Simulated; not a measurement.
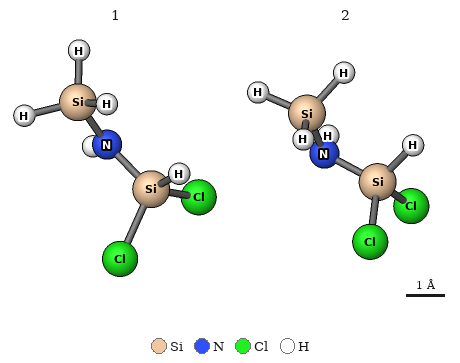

Two geometries of Si₂NH₅Cl₂ (coarse preliminary run), drawn at one scale. One is the start of a relaxation, the other its converged end. Style: ball-and-stick. Shown from a free direction.

All numbers below come from an electronic-structure code, RKS PBE-D4/def2-SVP. Set-up: force threshold 0.03 eV/Å; at most 200 steps.

### Which geometry has the lower energy?

Structure 1 is the relaxed one. The start comes from a force field. After 26 accepted moves (29 points after the start) the energy has fallen by 66.3 kJ/mol. The largest force component goes from 2 to 0.024 eV/Å. The line search rejected the trial steps at points 7, 21, 24 of the run, counted from 0. The forces were under the threshold at step 22 (counted from 0), but the run went on from there. The largest move after the best rigid fit is that of an H atom, 1.31 Å. Largest moves by element: H 1.31 Å, Cl 1.06 Å, N 0.42 Å, Si 0.31 Å. Among the contacts that change: Si–Si 2.771 → 3.135 Å, Cl–Si 2.013 → 2.081 Å, N–Si 1.701 → 1.765 Å, N–Si 1.667 → 1.727 Å. Bond angles that change, for instance: Si–N–Si 110.7° → 127.7°, N–Si–H 106.4° → 112.5°, Si–N–H 110.4° → 116.4°. The run took 37 s on 4 threads of Intel Xeon Platinum 8175M @ 2.50GHz, with other jobs on the host.
